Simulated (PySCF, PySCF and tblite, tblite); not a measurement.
# C4H6N2O2: a path driven as rotation about a bond, and NMR exchange

How fast is rotation about a bond in C4H6N2O2 (`COc1cc(N)on1`), and when do the exchanging lines merge?

Programs: PySCF 2.14.0 with density-fitted response routines of our own, and tblite 0.8.0. All values are computed, except where a source is named. Atoms count from 0 throughout.

## 1. The molecule as given

14 atoms, charge 0, multiplicity 1; geometry from: force field or distance geometry start.

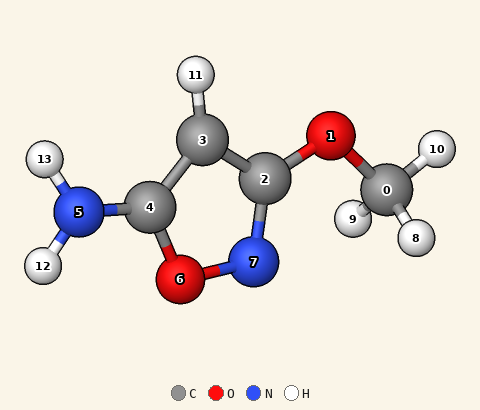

The starting geometry (carbon grey, oxygen red, nitrogen blue, hydrogen white), atoms numbered.

## 2. GFN2-xTB relaxation, start minimum

Job settings and geometry (Å):

```
{"job": {"xc": "GFN2-xTB", "basis": "xTB", "kind": "relax"}, "charge": 0, "multiplicity": 1}
C      2.232800     0.383200    -1.621500
O      0.831800     0.693900    -1.536500
C      0.246100     0.208300    -0.409400
C     -1.115400     0.397800    -0.089000
C     -1.244900    -0.266400     1.122600
N     -2.289700    -0.460700     1.936500
O     -0.042900    -0.796600     1.469500
N      0.909200    -0.497700     0.502400
H      2.791400     0.829200    -0.791700
H      2.388300    -0.696500    -1.668500
H      2.595800     0.823200    -2.552200
H     -1.877400     0.917400    -0.629200
H     -2.199500    -1.179200     2.660000
H     -3.226500    -0.356200     1.584900
```

On the command line:

```
$ OMP_NUM_THREADS=1 python ens_run.py task.json out
```

One launch serves the whole session.

Log:

```text
step      E/eV     max force
  0    -695.51745    1.768
  1    -695.58015    1.349
  2    -695.60092    0.351
  3    -695.60701    0.197
  4    -695.61184    0.155
  5    -695.61540    0.144
  6    -695.61756    0.104
  7    -695.61884    0.086
  8    -695.61962    0.070
  9    -695.62020    0.060
 10    -695.62055    0.055
 11    -695.62074    0.034
 12    -695.62088    0.029
 13    -695.62100    0.024
 14    -695.62109    0.019
 15    -695.62114    0.016
 16    -695.62118    0.017
 17    -695.62121    0.015
 18    -695.62123    0.014
 19    -695.62125    0.012
 20    -695.62126    0.012
 21    -695.62128    0.012
 22    -695.62130    0.014
 23    -695.62132    0.014
 24    -695.62134    0.014
 25    -695.62136    0.010
 26    -695.62137    0.009
 27    -695.62138    0.007
 28    -695.62139    0.007
 29    -695.62140    0.006
 30    -695.62140    0.005
 31    -695.62140    0.005
 32    -695.62141    0.005
 33    -695.62141    0.005
 34    -695.62141    0.005
 35    -695.62141    0.005
 36    -695.62142    0.005
 37    -695.62142    0.004
 38    -695.62142    0.004
 39    -695.62142    0.002
```

Relaxing gained 0.104 eV and moved the atoms by 0.03 Å on average (rms).

## 3. Relaxed scan, rotation

Job settings and geometry (Å):

```
{"job": {"xc": "GFN2-xTB", "basis": "xTB", "coordinate": [["t", [3, 4, 5, 12], 0.25], ["t", [3, 4, 5, 13], 0.25], ["t", [6, 4, 5, 12], 0.25], ["t", [6, 4, 5, 13], 0.25]], "kind": "drive"}, "charge": 0, "multiplicity": 1}
C      2.225586     0.392455    -1.623937
O      0.846666     0.688733    -1.503377
C      0.258130     0.203984    -0.410198
C     -1.114766     0.380882    -0.088397
C     -1.240895    -0.284705     1.100227
N     -2.287142    -0.427649     1.964697
O     -0.059620    -0.817272     1.456647
N      0.879222    -0.501344     0.502398
H      2.783055     0.809414    -0.782383
H      2.385583    -0.687772    -1.645539
H      2.550172     0.845320    -2.558428
H     -1.852046     0.913624    -0.646056
H     -2.169137    -1.153685     2.653723
H     -3.205485    -0.362457     1.558456
```

Log:

```text
point  coordinate     E/eV
  0     19.200     -695.60213
  1     34.000     -695.55257
  2     48.900     -695.48437
  3     64.000     -695.41775
  4     79.300     -695.37134
  5     94.700     -695.36428
  6    110.000     -695.39550
  7    125.100     -695.45476
  8    140.100     -695.52246
  9    155.000     -695.58200
 10    169.700     -695.61263
 11    184.400     -695.60955
```

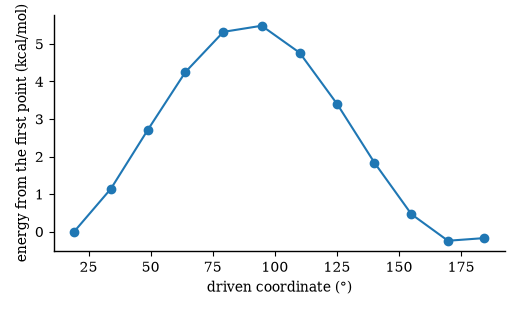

Energy along the scan.

## 4. Nudged elastic band, leg 1

The job, as its differences from that of step 3:

```diff
@@ -1,2 +1,2 @@
-{"job": {"xc": "GFN2-xTB", "basis": "xTB", "coordinate": [["t", [3, 4, 5, 12], 0.25], ["t", [3, 4, 5, 13], 0.25], ["t", [6, 4, 5, 12], 0.25], ["t", [6, 4, 5, 13], 0.25]], "kind": "drive"}, "charge": 0, "multiplicity": 1}
+{"job": {"xc": "GFN2-xTB", "basis": "xTB", "kind": "neb"}, "charge": 0, "multiplicity": 1}
 C      2.225586     0.392455    -1.623937
```

Log:

```text
image   E - E0 / eV
  0       0.0000
  1       0.0797
  2       0.2174
  3       0.2560
  4       0.1503
  5       0.0323
  6      -0.0000
```

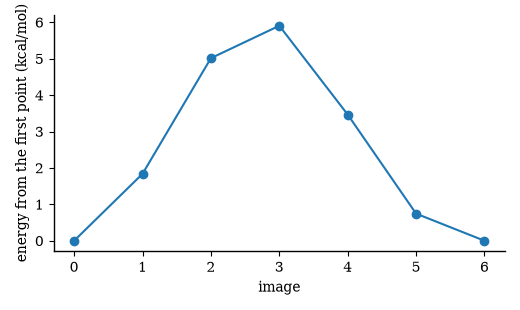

Energy along the band.

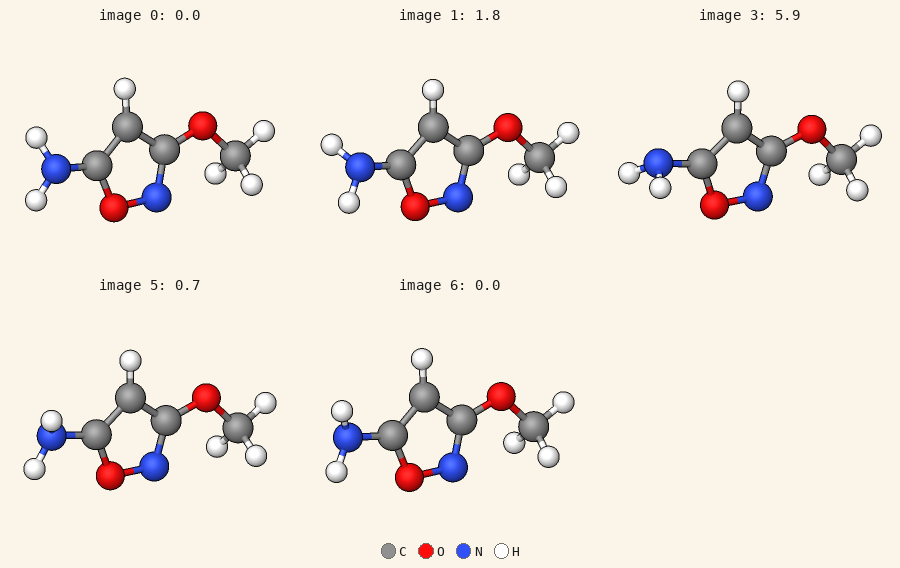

Images along the band, with energies in kcal/mol.

## 5. Saddle search, leg 1

Job settings and geometry (Å):

```
{"job": {"xc": "GFN2-xTB", "basis": "xTB", "kind": "saddle"}, "charge": 0, "multiplicity": 1}
C      2.240038     0.376080    -1.599288
O      0.901736     0.807799    -1.430481
C      0.249075     0.244550    -0.417909
C     -1.092589     0.550254    -0.048347
C     -1.324513    -0.279329     1.005104
N     -2.465600    -0.463219     1.779931
O     -0.214705    -1.017341     1.254571
N      0.756317    -0.678593     0.360726
H      2.847542     0.679191    -0.743846
H      2.286421    -0.710645    -1.693070
H      2.598837     0.854473    -2.507665
H     -1.752191     1.259953    -0.493409
H     -2.302793    -0.178505     2.741273
H     -2.727576    -1.444666     1.792411
```

Log:

```text
step      E/eV     max force
  0    -695.36538   0.0408
  1    -695.36328   0.1403
  2    -695.36434   0.0455
  3    -695.36431   0.0377
  4    -695.36442   0.0132
  5    -695.36443   0.0073
  6    -695.36443   0.0000
lowest wavenumbers (cm-1): -301.9 106.4 131.8 190.5 231.0 340.2
```

Point group Cs; 1 imaginary mode, 302i cm⁻¹, carried by H13, H12. Steps downhill from it reached both ends.

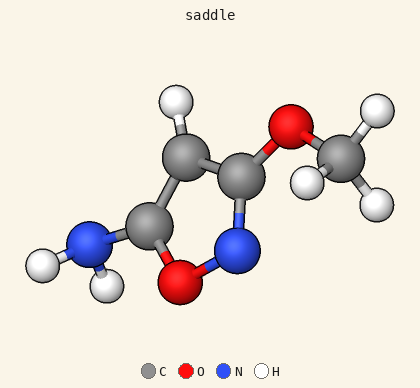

The saddle point.

## 6. Saddle search, other pyramid

Job settings and geometry (Å):

```
{"job": {"xc": "GFN2-xTB", "basis": "xTB", "kind": "saddle"}, "charge": 0, "multiplicity": 1}
C      2.239370     0.373749    -1.602292
O      0.900228     0.803741    -1.435087
C      0.248053     0.242492    -0.420875
C     -1.103344     0.524799    -0.068610
C     -1.321423    -0.274444     1.010727
N     -2.457801    -0.442776     1.797992
O     -0.195892    -0.979774     1.286447
N      0.771330    -0.646561     0.386475
H      2.828236     0.597145    -0.710064
H      2.276859    -0.702561    -1.783653
H      2.625180     0.919157    -2.460714
H     -1.775550     1.202914    -0.544176
H     -3.241544    -0.763686     1.236648
H     -2.732629     0.435934     2.227737
```

Log:

```text
step      E/eV     max force
  0    -695.21168   0.4690
  1    -695.23735   0.0896
  2    -695.23754   0.0087
  3    -695.23755   0.0032
lowest wavenumbers (cm-1): -356.4 106.2 130.2 189.9 232.5 341.5
```

Point group Cs; 1 imaginary mode, 356i cm⁻¹, carried by H13, H12. Steps downhill from it reached both ends.

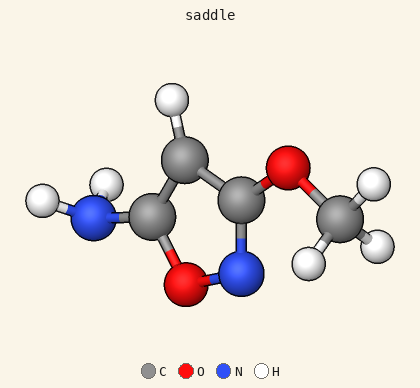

The saddle point.

## 7. Shieldings, start: PBE0/pcSseg-1 in tetrahydrofuran

Job settings and geometry (Å):

```
{"job": {"kind": "nmr", "xc": "PBE0", "basis": "pcSseg-1", "solvent": "tetrahydrofuran", "pop": false}, "charge": 0, "multiplicity": 1}
C      2.225586     0.392455    -1.623937
O      0.846666     0.688733    -1.503377
C      0.258130     0.203984    -0.410198
C     -1.114766     0.380882    -0.088397
C     -1.240895    -0.284705     1.100227
N     -2.287142    -0.427649     1.964697
O     -0.059620    -0.817272     1.456647
N      0.879222    -0.501344     0.502398
H      2.783055     0.809414    -0.782383
H      2.385583    -0.687772    -1.645539
H      2.550172     0.845320    -2.558428
H     -1.852046     0.913624    -0.646056
H     -2.169137    -1.153685     2.653723
H     -3.205485    -0.362457     1.558456
```

Log:

```text
coarse grid: 12360 points
cycle   1  E = -415.2946548424  dE =  1.609e+00  |g| = 6.319e-01  |ddm| = 3.563e+00
cycle   2  E = -415.2561127684  dE =  3.854e-02  |g| = 7.973e-01  |ddm| = 8.731e-01
cycle   3  E = -415.3674232325  dE = -1.113e-01  |g| = 9.871e-02  |ddm| = 4.944e-01
cycle   4  E = -415.3689453998  dE = -1.522e-03  |g| = 3.935e-02  |ddm| = 7.847e-02
cycle   5  E = -415.3692461459  dE = -3.007e-04  |g| = 9.479e-03  |ddm| = 2.994e-02
cycle   6  E = -415.3692605464  dE = -1.440e-05  |g| = 4.248e-03  |ddm| = 8.543e-03
cycle   7  E = -415.3692639263  dE = -3.380e-06  |g| = 9.663e-04  |ddm| = 3.348e-03
final grid: 121464 points
cycle   8  E = -415.4328570524  dE = -2.148e-05  |g| = 1.395e-02  |ddm| = 2.738e-02
cycle   9  E = -415.4328120578  dE =  4.499e-05  |g| = 2.142e-02  |ddm| = 1.910e-02
cycle  10  E = -415.4328911464  dE = -7.909e-05  |g| = 1.507e-03  |ddm| = 1.194e-02
cycle  11  E = -415.4328915949  dE = -4.485e-07  |g| = 3.067e-04  |ddm| = 1.072e-03
cycle  12  E = -415.4328916108  dE = -1.587e-08  |g| = 1.325e-04  |ddm| = 3.394e-04
cycle  13  E = -415.4328916145  dE = -3.751e-09  |g| = 2.722e-05  |ddm| = 1.188e-04
cycle  14  E = -415.4328916147  dE = -1.332e-10  |g| = 1.023e-05  |ddm| = 2.419e-05
converged SCF energy = -415.4328916147

GIAO shielding tensors (ppm)
atom      isotropic    diamagn.    paramagn.     s11        s22        s33       span
  0 C      129.689     244.278    -114.589    100.738    107.950    180.379     79.641
  1 O      245.834     396.828    -150.994    151.810    277.098    308.595    156.784
  2 C        6.792     252.361    -245.569    -71.412     10.839     80.949    152.361
  3 C      111.421     254.006    -142.584     68.885    113.368    152.010     83.125
  4 C        8.957     251.963    -243.006    -63.346      2.780     87.437    150.783
  5 N      195.408     318.340    -122.933    142.176    195.187    248.859    106.683
  6 O       32.187     399.739    -367.553    -50.848     13.048    134.361    185.209
  7 N      -59.378     326.390    -385.768   -184.869    -48.197     54.931    239.800
  8 H       27.614      28.582      -0.967     24.177     25.416     33.250      9.072
  9 H       27.613      28.688      -1.075     24.143     25.491     33.205      9.062
 10 H       27.503      27.136       0.367     23.470     25.754     33.286      9.815
 11 H       26.624      32.346      -5.722     23.167     27.832     28.872      5.705
 12 H       27.105      28.844      -1.739     20.951     24.956     35.410     14.459
 13 H       27.181      29.236      -2.055     20.451     25.093     35.998     15.546
```

Wall time 62 s (1 thread of Intel Xeon at 2.50GHz, shared host); peak memory 0.86 GiB.

Key values: HOMO -6.43 eV, LUMO 0.58 eV; dipole 3.33 D.

## 8. Shieldings, saddle of leg 1: PBE0/pcSseg-1 in tetrahydrofuran

Job settings and geometry (Å):

```
{"job": {"kind": "nmr", "xc": "PBE0", "basis": "pcSseg-1", "solvent": "tetrahydrofuran", "pop": false}, "charge": 0, "multiplicity": 1}
C      2.239370     0.373749    -1.602292
O      0.900228     0.803741    -1.435087
C      0.248053     0.242492    -0.420875
C     -1.103344     0.524799    -0.068610
C     -1.321423    -0.274444     1.010727
N     -2.457801    -0.442776     1.797992
O     -0.195892    -0.979774     1.286447
N      0.771330    -0.646561     0.386475
H      2.828236     0.597145    -0.710064
H      2.276859    -0.702561    -1.783653
H      2.625180     0.919157    -2.460714
H     -1.775550     1.202914    -0.544176
H     -2.263167    -0.209130     2.767461
H     -2.772078    -1.408750     1.776368
```

Log:

```text
coarse grid: 12360 points
cycle   1  E = -415.2864893020  dE =  1.582e+00  |g| = 6.354e-01  |ddm| = 3.558e+00
cycle   2  E = -415.2434553371  dE =  4.303e-02  |g| = 8.151e-01  |ddm| = 8.992e-01
cycle   3  E = -415.3598563339  dE = -1.164e-01  |g| = 9.679e-02  |ddm| = 5.112e-01
cycle   4  E = -415.3613014727  dE = -1.445e-03  |g| = 4.030e-02  |ddm| = 8.215e-02
cycle   5  E = -415.3616093120  dE = -3.078e-04  |g| = 1.037e-02  |ddm| = 3.124e-02
cycle   6  E = -415.3616255056  dE = -1.619e-05  |g| = 4.914e-03  |ddm| = 9.556e-03
cycle   7  E = -415.3616303024  dE = -4.797e-06  |g| = 9.494e-04  |ddm| = 3.967e-03
final grid: 121464 points
cycle   8  E = -415.4254142147  dE = -2.127e-05  |g| = 1.416e-02  |ddm| = 2.921e-02
cycle   9  E = -415.4253654886  dE =  4.873e-05  |g| = 2.205e-02  |ddm| = 1.974e-02
cycle  10  E = -415.4254491023  dE = -8.361e-05  |g| = 1.750e-03  |ddm| = 1.238e-02
cycle  11  E = -415.4254497009  dE = -5.986e-07  |g| = 3.467e-04  |ddm| = 1.252e-03
cycle  12  E = -415.4254497223  dE = -2.147e-08  |g| = 1.353e-04  |ddm| = 3.743e-04
cycle  13  E = -415.4254497263  dE = -3.930e-09  |g| = 3.191e-05  |ddm| = 1.195e-04
cycle  14  E = -415.4254497264  dE = -1.942e-10  |g| = 1.157e-05  |ddm| = 3.103e-05
converged SCF energy = -415.4254497264

GIAO shielding tensors (ppm)
atom      isotropic    diamagn.    paramagn.     s11        s22        s33       span
  0 C      129.676     244.488    -114.812    100.531    108.809    179.689     79.158
  1 O      241.903     396.762    -154.859    147.496    272.250    305.963    158.467
  2 C        7.302     253.199    -245.896    -73.972     12.235     83.645    157.617
  3 C       88.242     252.968    -164.727     20.896     92.766    151.064    130.168
  4 C        6.637     253.570    -246.933    -70.666     17.303     73.273    143.939
  5 N      226.328     313.927     -87.599    182.622    244.362    252.001     69.378
  6 O      -19.114     401.601    -420.715   -147.503    -47.049    137.211    284.713
  7 N      -81.556     326.411    -407.967   -247.838    -64.415     67.586    315.424
  8 H       27.561      28.755      -1.194     24.174     25.339     33.172      8.998
  9 H       27.561      28.755      -1.194     24.173     25.339     33.171      8.998
 10 H       27.411      27.140       0.271     23.349     25.797     33.087      9.738
 11 H       25.674      31.548      -5.874     22.772     26.296     27.953      5.181
 12 H       28.670      28.188       0.482     22.550     24.766     38.695     16.146
 13 H       28.669      28.189       0.481     22.549     24.764     38.694     16.146
```

Run time: 80 s. Hardware: 1 thread of Intel Xeon at 2.50GHz, shared host; peak memory 0.86 GiB.

Key values: HOMO -7.43 eV, LUMO -0.15 eV; dipole 1.00 D.

The fields below are evaluated on a grid from the run's orbitals.

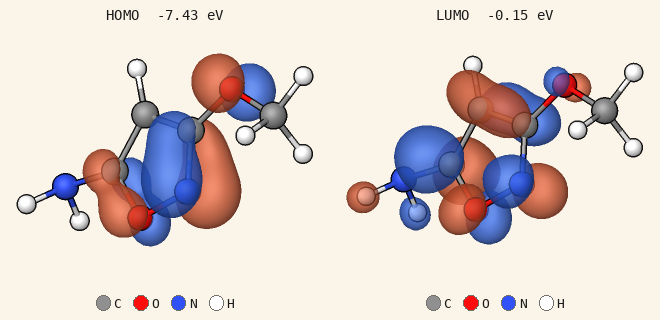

PBE0/pcSseg-1 orbitals near the gap, drawn at the value that encloses 70 % of each; the two colours are the two signs.

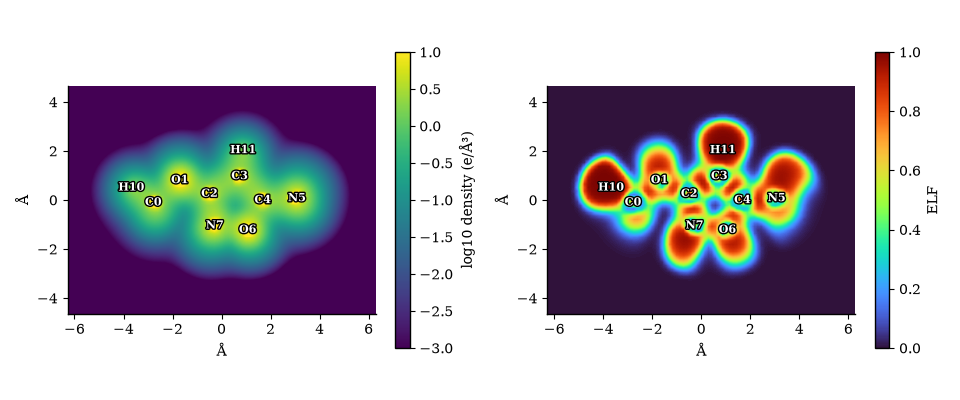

Density (left) and ELF (right) in a plane through or near 10 of the atoms.

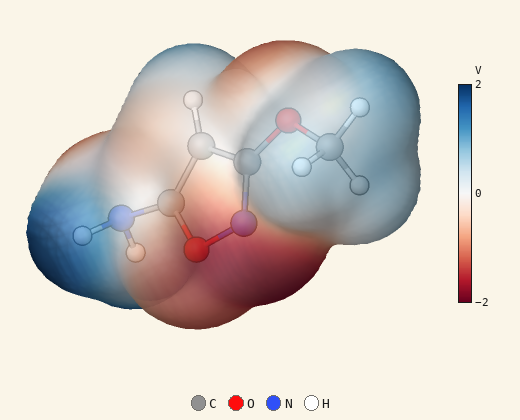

The potential that a unit positive charge feels on the 0.002 e/bohr³ surface, from -1.86 V near N7 to 2.00 V near H13.

## 9. Single-point energy: PBE0/pcSseg-1 in tetrahydrofuran

Job settings and geometry (Å):

```
{"job": {"kind": "sp", "xc": "PBE0", "basis": "pcSseg-1", "solvent": "tetrahydrofuran", "pop": false}, "charge": 0, "multiplicity": 1}
C      2.250323     0.364683    -1.596995
O      0.913734     0.810016    -1.449532
C      0.243530     0.260095    -0.439745
C     -1.105774     0.554165    -0.102862
C     -1.339134    -0.243369     0.982260
N     -2.446725    -0.456933     1.809370
O     -0.232255    -0.949706     1.268865
N      0.745635    -0.631011     0.381020
H      2.829579     0.586647    -0.698305
H      2.278155    -0.712871    -1.771801
H      2.652683     0.901364    -2.453352
H     -1.762537     1.238771    -0.594276
H     -3.239458    -0.820293     1.293546
H     -2.726683     0.388571     2.292363
```

Log:

```text
coarse grid: 12360 points
cycle   1  E = -415.2846743448  dE =  1.593e+00  |g| = 6.345e-01  |ddm| = 3.542e+00
cycle   2  E = -415.2418447107  dE =  4.283e-02  |g| = 8.144e-01  |ddm| = 9.025e-01
cycle   3  E = -415.3579102337  dE = -1.161e-01  |g| = 9.848e-02  |ddm| = 5.120e-01
cycle   4  E = -415.3593981442  dE = -1.488e-03  |g| = 4.114e-02  |ddm| = 8.201e-02
cycle   5  E = -415.3597188418  dE = -3.207e-04  |g| = 1.087e-02  |ddm| = 3.275e-02
cycle   6  E = -415.3597372578  dE = -1.842e-05  |g| = 5.112e-03  |ddm| = 1.015e-02
cycle   7  E = -415.3597424218  dE = -5.164e-06  |g| = 9.373e-04  |ddm| = 4.129e-03
final grid: 121464 points
cycle   8  E = -415.4234298485  dE = -2.038e-05  |g| = 1.418e-02  |ddm| = 2.795e-02
cycle   9  E = -415.4233816350  dE =  4.821e-05  |g| = 2.201e-02  |ddm| = 2.014e-02
cycle  10  E = -415.4234647974  dE = -8.316e-05  |g| = 1.777e-03  |ddm| = 1.251e-02
cycle  11  E = -415.4234654213  dE = -6.239e-07  |g| = 3.339e-04  |ddm| = 1.317e-03
cycle  12  E = -415.4234654412  dE = -1.991e-08  |g| = 1.335e-04  |ddm| = 3.661e-04
cycle  13  E = -415.4234654451  dE = -3.840e-09  |g| = 3.109e-05  |ddm| = 1.156e-04
cycle  14  E = -415.4234654452  dE = -1.867e-10  |g| = 1.031e-05  |ddm| = 2.787e-05
converged SCF energy = -415.4234654452
```

Run time: 35 s. Hardware: 1 thread of Intel Xeon at 2.50GHz, shared host; peak memory 0.64 GiB.

Key values: HOMO -7.44 eV, LUMO -0.11 eV; dipole 3.78 D.

[end of part 1 of 2]
